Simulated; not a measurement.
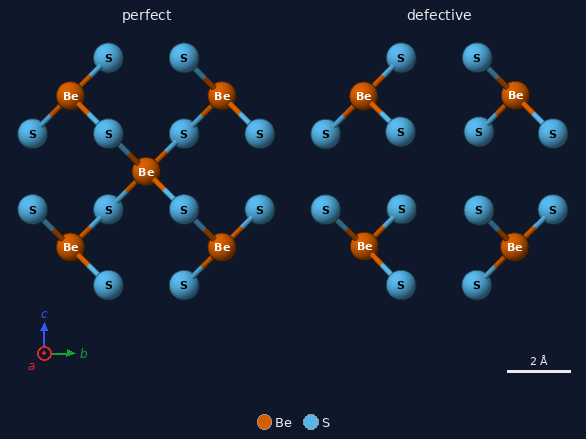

Left: perfect BeS. Right: the same region with one point defect, after relaxing the atoms in a supercell of 64 sites. Style: ball-and-stick. Shown: the atoms within 4.6 Å of one point, in a slice 4.2 Å thick across the line of sight, along the a axis.

Theory: DFT, HSE06, PAW, plane waves. Settings: plane-wave cutoff 420 eV; k-point mesh 1 × 1 × 1; mesh shifted by (0.25, 0.25, 0.25); collinear spin. Fermi-Dirac smearing of 0.01 eV. The axes drawn are those of the host's conventional cell.

What kind of defect was made?

Answer. A beryllium atom is taken out (a vacancy).

The charge state of the cell is 0.

What does the relaxation do around it?

Answer. Around the empty Be site the host had 4 S at 2.09 Å; after relaxation the nearest atoms are 4 S at 2.08 to 2.18 Å. Of the host's atoms, a sulfur atom moves furthest from its site, by 0.09 Å.

Run time: the HSE06 relaxation behind this (63 atoms in its input) needed 31 s of wall time on one NVIDIA GB300 GPU, with 8 threads of Arm Neoverse V2. The machine was shared, and the program was a development build.
